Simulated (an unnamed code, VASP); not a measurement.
**Ba2Sr3TiMo3O13 (1 units of BaTiO3 (001), BaO faces on SrMoO3(001)): VASP beside the unnamed code**

Aim: how closely do two programs agree when they are given the same cell, functional and k mesh? The structure shown is the end of the VASP relaxation below.

Main program and level: unnamed code; plane waves, with VASP 6.6.1 beside it; single point at PBE.

## (1) Set-up

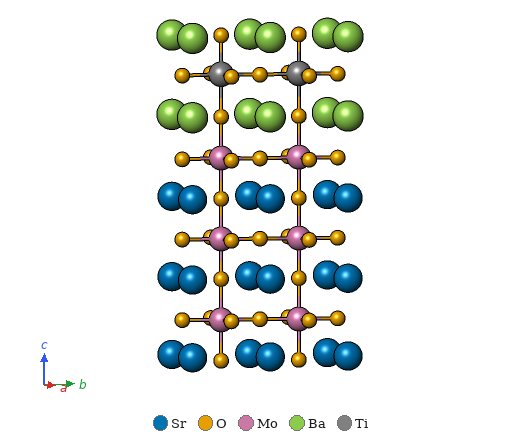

Start, viewed from the side, with the c axis up; strontium blue, oxygen orange, molybdenum pink, barium green, titanium grey. 1×2×1 cells are drawn. Some periodic images of atoms are drawn too.

The cell holds 22 atoms: 3 Sr, 13 O, 3 Mo, 2 Ba and 1 Ti. Cell: a = 4.000 Å, b = 4.000 Å, c = 33.865 Å, α = 90.0°, β = 90.0°, γ = 90.0°. Vacuum lies along c.

## (2) VASP: relaxation, PBE

This run makes the geometry at which the two programs are then compared.

Lines of VASP's logs that name or quote its potential files are left out.

The input, INCAR:

```
SYSTEM = Ba2Sr3TiMo3O13
PREC = Normal
ENCUT = 400
EDIFF = 1E-05
NELM = 120
ISMEAR = -1
SIGMA = 0.1
LREAL = Auto
ALGO = Fast
GGA = PE
NBANDS = 97
LORBIT = 11
LWAVE = .FALSE.
LCHARG = .FALSE.
KPAR = 4
IBRION = 2
NSW = 40
ISIF = 2
EDIFFG = -0.03
POTIM = 0.4
MAXMIX = 40
IDIPOL = 3
LDIPOL = .TRUE.
DIPOL = 0.5 0.5 0.499
```

The input, POSCAR:

```
Ba2Sr3TiMo3O13
1.0
    4.0000000000      0.0000000000      0.0000000000
    0.0000000000      4.0000000000      0.0000000000
    0.0000000000      0.0000000000     33.8654052030
Sr O Mo Ba Ti
3 13 3 2 1
Direct
    0.0000000000      0.0000000000      0.2657579304
    0.0000000000      0.0000000000      0.3822828046
    0.0000000000      0.0000000000      0.4988076788
    0.5000000000      0.5000000000      0.2657579304
    0.0000000000      0.5000000000      0.3240203675
    0.5000000000      0.0000000000      0.3240203675
    0.5000000000      0.5000000000      0.3822828046
    0.0000000000      0.5000000000      0.4405452417
    0.5000000000      0.0000000000      0.4405452417
    0.5000000000      0.5000000000      0.4988076788
    0.0000000000      0.5000000000      0.5570701159
    0.5000000000      0.0000000000      0.5570701159
    0.5000000000      0.5000000000      0.6161274338
    0.0000000000      0.5000000000      0.6751847517
    0.5000000000      0.0000000000      0.6751847517
    0.5000000000      0.5000000000      0.7342420696
    0.5000000000      0.5000000000      0.3240203675
    0.5000000000      0.5000000000      0.4405452417
    0.5000000000      0.5000000000      0.5570701159
    0.0000000000      0.0000000000      0.6161274338
    0.0000000000      0.0000000000      0.7342420696
    0.5000000000      0.5000000000      0.6751847517
```

The input, KPOINTS:

```
Automatic mesh
0
Gamma
8 8 1
0 0 0
```

The projector-augmented-wave data sets are Sr_sv, O, Mo, Ba_sv and Ti (PBE family, release 64).

Command:

```bash
> mpirun -np 4 vasp_std
```

Numbers of over 12 decimals in the logs are rounded to 6 here.

The program printed:

```text
[banner, memory and clock lines left out]
running    4 mpi-ranks, on    1 nodes
 distrk:  each k-point on    1 cores,    4 groups
 distr:  one band on    1 cores,    1 groups

 POSCAR found type information on POSCAR SrO MoBaTi
 POSCAR found :  5 types and      22 ions
 LDA part: xc-table for (Slater+PW92), standard interpolation
 POSCAR, INCAR and KPOINTS ok, starting setup
 FFT: planning ... GRIDC
 FFT: planning ... GRID_SOFT
 FFT: planning ... GRID
 WAVECAR not read
 entering main loop
       N       E                     dE             d eps       ncg     rms          rms(c)
DAV:   1     0.124215693482E+04    0.12422E+04   -0.62939E+04  3022   0.113E+03
DAV:   2    -0.387979738870E+02   -0.12810E+04   -0.12359E+04  3688   0.324E+02
DAV:   3    -0.197465191085E+03   -0.15867E+03   -0.15648E+03  3707   0.116E+02
DAV:   4    -0.204585785961E+03   -0.71206E+01   -0.70658E+01  4092   0.248E+01
DAV:   5    -0.205100355805E+03   -0.51457E+00   -0.51373E+00  4980   0.495E+00    0.870E+01
RMM:   6    -0.200535218901E+03    0.45651E+01   -0.17730E+02  2990   0.326E+01    0.627E+01
RMM:   7    -0.136087002124E+04   -0.11603E+04   -0.46231E+02  4609   0.750E+01    0.947E+01
RMM:   8    -0.314007497090E+03    0.10469E+04   -0.14884E+02  3320   0.312E+01    0.579E+01
RMM:   9    -0.219555723546E+03    0.94452E+02   -0.73535E+01  3527   0.200E+01    0.465E+01
RMM:  10    -0.206518301147E+03    0.13037E+02   -0.50545E+01  3409   0.160E+01    0.384E+01
RMM:  11    -0.196050679660E+03    0.10468E+02   -0.32239E+01  3168   0.140E+01    0.267E+01
RMM:  12    -0.179650274001E+03    0.16400E+02   -0.11015E+01  3206   0.854E+00    0.198E+01
RMM:  13    -0.178674193993E+03    0.97608E+00   -0.33963E+00  3786   0.443E+00    0.182E+01
RMM:  14    -0.179468937872E+03   -0.79474E+00   -0.47215E-01  4098   0.141E+00    0.186E+01
[...]
RMM:  37    -0.168488171066E+03   -0.48605E-04   -0.19479E-04  2653   0.202E-02    0.385E-02
RMM:  38    -0.168488217048E+03   -0.45982E-04   -0.33891E-04  3467   0.340E-02    0.419E-02
RMM:  39    -0.168488271964E+03   -0.54916E-04   -0.12544E-04  2408   0.181E-02    0.348E-02
RMM:  40    -0.168488299932E+03   -0.27969E-04   -0.73888E-05  2170   0.142E-02    0.154E-02
RMM:  41    -0.168488326858E+03   -0.26925E-04   -0.68798E-05  2149   0.131E-02    0.162E-02
RMM:  42    -0.168488337648E+03   -0.10790E-04   -0.51540E-05  2121   0.136E-02    0.887E-03
RMM:  43    -0.168488353890E+03   -0.16243E-04   -0.33898E-05  1856   0.927E-03    0.764E-03
RMM:  44    -0.168488358796E+03   -0.49054E-05   -0.20623E-05  1688   0.691E-03
   1 F= -.16848836E+03 E0= -.16839234E+03  d E =-.168488E+03
[... from here on, the cycles between the ionic steps are left out ...]
  23 F= -.16884446E+03 E0= -.16874584E+03  d E =-.105349E-02
  24 F= -.16884470E+03 E0= -.16874572E+03  d E =-.245152E-03
  25 F= -.16884471E+03 E0= -.16874567E+03  d E =-.251382E-03
  26 F= -.16884472E+03 E0= -.16874570E+03  d E =-.264047E-03
  27 F= -.16884480E+03 E0= -.16874603E+03  d E =-.795606E-04
  28 F= -.16884481E+03 E0= -.16874596E+03  d E =-.881368E-04
  29 F= -.16884484E+03 E0= -.16874608E+03  d E =-.120199E-03
  30 F= -.16884489E+03 E0= -.16874647E+03  d E =-.453133E-04
  31 F= -.16884491E+03 E0= -.16874638E+03  d E =-.691858E-04
  32 F= -.16884481E+03 E0= -.16874625E+03  d E =0.999813E-04
  33 F= -.16884500E+03 E0= -.16874642E+03  d E =-.918200E-04
  34 F= -.16884500E+03 E0= -.16874639E+03  d E =-.910721E-04
  35 F= -.16884498E+03 E0= -.16874620E+03  d E =0.223254E-04
 trial-energy change:    0.000022  1 .order   -0.000045   -0.000119    0.000029
 step:   0.5770(harm=  0.5770)  dis= 0.00117  next Energy=  -168.845049 (dE=-0.478E-04)
 bond charge predicted
       N       E                     dE             d eps       ncg     rms          rms(c)
DAV:   1    -0.168844974586E+03    0.54608E-05   -0.97477E-04  3204   0.961E-02    0.453E-02
RMM:   2    -0.168844994037E+03   -0.19451E-04   -0.18856E-05  1758   0.139E-02    0.409E-02
RMM:   3    -0.168844997139E+03   -0.31013E-05   -0.19498E-06  1521   0.450E-03
  36 F= -.16884500E+03 E0= -.16874626E+03  d E =0.455182E-05
 curvature:  -0.75 expect dE=-0.633E-04 dE for cont linesearch -0.272E-07
 trial: gam= 0.37037 g(F)=  0.850E-04 g(S)=  0.000E+00 ort = 0.395E-05 (trialstep = 0.689E+00)
 search vector abs. value=  0.147E-03
 reached required accuracy - stopping structural energy minimisation
```

OUTCAR, selected parts (step 2):

```text
ion  position               nearest neighbor table
   1  0.000  0.000  0.266-   5 2.81   6 2.81   5 2.81   6 2.81   4 2.83   4 2.83   4 2.83   4 2.83
                            17 3.45  17 3.45  17 3.45  17 3.45   2 3.95
   2  0.000  0.000  0.382-   8 2.81   9 2.81   8 2.81   9 2.81   5 2.81   5 2.81   6 2.81   6 2.81
                             7 2.83   7 2.83   7 2.83   7 2.83  18 3.45  18 3.45  18 3.45  18 3.45
   3  0.000  0.000  0.499-   8 2.81   9 2.81  11 2.81  12 2.81   8 2.81  11 2.81   9 2.81  12 2.81
                            10 2.83  10 2.83  10 2.83  10 2.83  19 3.45  18 3.45  18 3.45  18 3.45
   4  0.500  0.500  0.266-  17 1.97   1 2.83   1 2.83   1 2.83   1 2.83
   5  0.000  0.500  0.324-  17 2.00  17 2.00   1 2.81   1 2.81   2 2.81   2 2.81
   6  0.500  0.000  0.324-  17 2.00  17 2.00   1 2.81   1 2.81   2 2.81   2 2.81
   7  0.500  0.500  0.382-  18 1.97  17 1.97   2 2.83   2 2.83   2 2.83   2 2.83
   8  0.000  0.500  0.441-  18 2.00  18 2.00   2 2.81   2 2.81   3 2.81   3 2.81
   9  0.500  0.000  0.441-  18 2.00  18 2.00   2 2.81   3 2.81   2 2.81   3 2.81
  10  0.500  0.500  0.499-  18 1.97  19 1.97   3 2.83   3 2.83   3 2.83   3 2.83
  11  0.000  0.500  0.557-  19 2.00  19 2.00   3 2.81   3 2.81  20 2.83  20 2.83
  12  0.500  0.000  0.557-  19 2.00  19 2.00   3 2.81   3 2.81  20 2.83  20 2.83
  13  0.500  0.500  0.616-  22 2.00  19 2.00  20 2.83  20 2.83  20 2.83  20 2.83
  14  0.000  0.500  0.675-  22 2.00  22 2.00  20 2.83  20 2.83  21 2.83  21 2.83
  15  0.500  0.000  0.675-  22 2.00  22 2.00  20 2.83  21 2.83  20 2.83  21 2.83
  16  0.500  0.500  0.734-  22 2.00  21 2.83  21 2.83  21 2.83  21 2.83
  17  0.500  0.500  0.324-   4 1.97   7 1.97   6 2.00   5 2.00   6 2.00   5 2.00   1 3.45   1 3.45
                             1 3.45   1 3.45   2 3.45   2 3.45   2 3.45   2 3.45
  18  0.500  0.500  0.441-   7 1.97  10 1.97   9 2.00   8 2.00   9 2.00   8 2.00   2 3.45   3 3.45
                             2 3.45   2 3.45   3 3.45   3 3.45   2 3.45   3 3.45
  19  0.500  0.500  0.557-  10 1.97  11 2.00  12 2.00  12 2.00  11 2.00  13 2.00   3 3.45   3 3.45
                             3 3.45   3 3.45  20 3.46  20 3.46  20 3.46  20 3.46
  20  0.000  0.000  0.616-  13 2.83  13 2.83  13 2.83  13 2.83  14 2.83  15 2.83  15 2.83  14 2.83
                            12 2.83  11 2.83  12 2.83  11 2.83  22 3.46  22 3.46  22 3.46  22 3.46
  21  0.000  0.000  0.734-  16 2.83  16 2.83  16 2.83  16 2.83  15 2.83  15 2.83  14 2.83  14 2.83
                            22 3.46  22 3.46  22 3.46  22 3.46  20 4.00
  22  0.500  0.500  0.675-  14 2.00  15 2.00  15 2.00  14 2.00  13 2.00  16 2.00  20 3.46  20 3.46
                            21 3.46  21 3.46  20 3.46  21 3.46  20 3.46  21 3.46

  LATTYP: Found a simple tetragonal cell.
 ALAT       =     4.0000000000
 C/A-ratio  =     8.4663513008

 Subroutine GETGRP returns: Found  8 space group operations
 (whereof  8 operations were pure point group operations)

The static configuration has the point symmetry C_4v.

 Found     15 irreducible k-points:

   k-points           NKPTS =     15   k-points in BZ     NKDIM =     15   number of bands    NBANDS=     97

   dimension x,y,z NGX =    20 NGY =   20 NGZ =  168
   dimension x,y,z NGXF=    40 NGYF=   40 NGZF=  336

   ENCUT  =  400.0 eV  29.40 Ry    5.42 a.u.   6.52  6.52 55.23*2*pi/ulx,y,z

   NELECT =     150.0000    total number of electrons

 k-points in reciprocal lattice and weights: Automatic mesh
   0.00000000  0.00000000  0.00000000       0.016
   0.12500000  0.00000000  0.00000000       0.062
   0.25000000  0.00000000  0.00000000       0.062
   0.37500000  0.00000000  0.00000000       0.062
   0.50000000  0.00000000  0.00000000       0.031
   0.12500000  0.12500000  0.00000000       0.062
   0.25000000  0.12500000  0.00000000       0.125
   0.37500000  0.12500000  0.00000000       0.125
   0.50000000  0.12500000  0.00000000       0.062
[...]
0.50000000  0.37500000  0.00000000       0.062
   0.50000000  0.50000000  0.00000000       0.016

 dipolmoment           0.000000      0.000000     -0.033094 electrons x Angstroem

 average (electrostatic) potential at core
       1 -39.8846       2 -39.7162       3 -39.5505       4 -73.2547       5 -74.7022
       6 -74.7022       7 -74.5720       8 -74.5636       9 -74.5636      10 -74.4327
      11 -74.4325      12 -74.4325      13 -73.4998      14 -73.5562      15 -73.5562
      16 -73.0512      17 -43.0425      18 -43.1427      19 -43.0366      20 -37.0012
      21 -37.7708      22 -29.0783

 E-fermi :   2.2645

 k-point     1 :       0.0000    0.0000    0.0000
  band No.  band energies     occupation
    ...
     76       1.0167      1.99999
     77       1.0167      1.99999
     78       1.8403      1.97166
     79       1.8403      1.97166
     80       2.0296      1.82572
     81       2.4229      0.34046
     82       2.5483      0.11067
     83       2.5483      0.11067
     84       2.7272      0.01939
     85       3.0905      0.00052
    ...

 k-point     2 :       0.1250    0.0000    0.0000
  band No.  band energies     occupation
    ...
     76       1.0738      1.99999
     77       1.2673      1.99991
     78       1.8534      1.96774
     79       1.9465      1.92019
     80       2.3225      0.71808
     81       2.5566      0.10229
     82       2.5582      0.10076
     83       2.5947      0.07099
     84       2.8873      0.00394
     85       3.0996      0.00047
    ...

 k-point     3 :       0.2500    0.0000    0.0000
  band No.  band energies     occupation
    ...
     74       1.7399      1.98952
     75       1.7835      1.98385
     76       1.9192      1.93869
     77       1.9486      1.91857
     78       1.9699      1.90015
     79       2.3751      0.49747
     80       2.5823      0.08003
     81       2.8531      0.00554
     82       2.9321      0.00252
     83       2.9501      0.00211
    ...

  Total       -5.9238795     -5.9238795     -7.2612627      0.0000000      0.0000000      0.0000000
  in kB      -17.5162259    -17.5162259    -21.4707134      0.0000000      0.0000000      0.0000000
  external PRESSURE =     -18.8343884 kB  Pullay stress =       0.0000000 kB

  energy-cutoff  :      400.00
  volume of cell :      541.85
      direct lattice vectors                 reciprocal lattice vectors
     4.000000000  0.000000000  0.000000000     0.250000000  0.000000000  0.000000000
     0.000000000  4.000000000  0.000000000     0.000000000  0.250000000  0.000000000
     0.000000000  0.000000000 33.865405203     0.000000000  0.000000000  0.029528659

 POSITION                                       TOTAL-FORCE (eV/Angst)
 -----------------------------------------------------------------------------------
      0.00000      0.00000      9.04897         0.000000     -0.000000     -0.000670
      0.00000      0.00000     12.91930         0.000000      0.000000     -0.006191
      0.00000      0.00000     16.91926        -0.000000     -0.000000      0.006301
      2.00000      2.00000      8.79449         0.000000     -0.000000     -0.002567
      0.00000      2.00000     10.83863         0.000000      0.000000     -0.008688
      2.00000      0.00000     10.83863         0.000000      0.000000     -0.008688
      2.00000      2.00000     12.86071        -0.000000     -0.000000     -0.016306
      4.00000      2.00000     14.85059         0.000000     -0.000000     -0.000000
      2.00000      0.00000     14.85059         0.000000     -0.000000     -0.000000
      2.00000      2.00000     16.85446        -0.000000     -0.000000      0.006853
      0.00000      2.00000     18.84315         0.000000     -0.000000      0.000827
      2.00000      0.00000     18.84315         0.000000      0.000000      0.000827
      2.00000      2.00000     20.93536         0.000000     -0.000000     -0.002369
      0.00000      2.00000     23.01328         0.000000     -0.000000      0.008586
      2.00000      0.00000     23.01328         0.000000     -0.000000      0.008586
      2.00000      2.00000     24.99768         0.000000     -0.000000     -0.007356
      2.00000      2.00000     10.82855         0.000000     -0.000000      0.017481
      2.00000      2.00000     14.85919         0.000000      0.000000     -0.009653
      2.00000      2.00000     18.88884         0.000000     -0.000000     -0.023248
      0.00000      0.00000     21.00015         0.000000     -0.000000      0.011097
      0.00000      0.00000     24.95019        -0.000000     -0.000000      0.006880
      2.00000      2.00000     23.05954         0.000000     -0.000000      0.018297
 -----------------------------------------------------------------------------------
    total drift:                               -0.000000     -0.000000      0.014171

  FREE ENERGIE OF THE ION-ELECTRON SYSTEM (eV)
  ---------------------------------------------------
  free  energy   TOTEN  =      -168.8449971386 eV

  energy  without entropy=     -168.6475223844  energy(sigma->0) =     -168.74625976

 reached required accuracy - stopping structural energy minimisation

 vacuum level on the upper side and lower side of the slab         3.407         3.854

 total charge
# of ion       s       p       d       tot
------------------------------------------
    1        1.997   5.766   0.191   7.954
    2        1.993   5.774   0.183   7.951
    3        1.994   5.775   0.182   7.950
    4        1.584   3.389   0.000   4.972
    5        1.585   3.489   0.000   5.075
    6        1.585   3.489   0.000   5.075
    7        1.587   3.471   0.000   5.058
    8        1.585   3.485   0.000   5.070
    9        1.585   3.485   0.000   5.070
   10        1.585   3.476   0.000   5.062
   11        1.587   3.480   0.000   5.067
   12        1.587   3.480   0.000   5.067
   13        1.586   3.456   0.000   5.043
   14        1.590   3.475   0.000   5.066
   15        1.590   3.475   0.000   5.066
   16        1.590   3.414   0.000   5.004
   17        0.459   0.738   4.291   5.488
   18        0.462   0.755   4.305   5.521
   19        0.451   0.727   4.261   5.439
   20        2.004   5.643   0.314   7.962
   21        2.006   5.615   0.320   7.942
   22        0.526   0.971   2.588   4.085
--------------------------------------------------
tot         32.520  76.829  16.636 125.985

[... 3 further parts left out ...]
```

CONTCAR:

```
Ba2Sr3TiMo3O13
   1.00000000000000
     4.0000000000000000    0.0000000000000000    0.0000000000000000
     0.0000000000000000    4.0000000000000000    0.0000000000000000
     0.0000000000000000    0.0000000000000000   33.8654052030000017
  Sr              O               Mo              Ba              Ti
     3    13     3     2     1
Direct
     0.0000000000000000    0.0000000000000000    0.2672038586851691
     0.0000000000000000    0.0000000000000000    0.3814897466942486
     0.0000000000000000    0.0000000000000000    0.4996029190967221
     0.5000000000000000    0.5000000000000000    0.2596895511854836
     0.0000000000000000    0.5000000000000000    0.3200501990563299
     0.5000000000000000    0.0000000000000000    0.3200501990563299
     0.5000000000000000    0.5000000000000000    0.3797595423670337
     1.0000000000000000    0.5000000000000000    0.4385180819160300
     0.5000000000000000    0.0000000000000000    0.4385180819160300
     0.5000000000000000    0.5000000000000000    0.4976895688467668
     0.0000000000000000    0.5000000000000000    0.5564128710741023
     0.5000000000000000    0.0000000000000000    0.5564128710741023
     0.5000000000000000    0.5000000000000000    0.6181930710528368
     0.0000000000000000    0.5000000000000000    0.6795513539041513
     0.5000000000000000    0.0000000000000000    0.6795513539041513
     0.5000000000000000    0.5000000000000000    0.7381479986319556
     0.5000000000000000    0.5000000000000000    0.3197526539626101
     0.5000000000000000    0.5000000000000000    0.4387720179302166
     0.5000000000000000    0.5000000000000000    0.5577622083945826
     0.0000000000000000    0.0000000000000000    0.6201061825333106
     0.0000000000000000    0.0000000000000000    0.7367455247227084
     0.5000000000000000    0.5000000000000000    0.6809174087951246
```

[end of part 1 of 2]

[Lines on the potential files, build, host, timing and source positions are cut from VASP's logs without a mark.]

[Logs are printed without paths, hosts, clocks, repeated set-up lines and the standing remarks that a program may print on its own settings, such as how far it seeks lower states.]

[Hosts, paths, dates, database ids (printed as entryN), source tags and the programs' standing remarks are cut or masked in the printed files.]
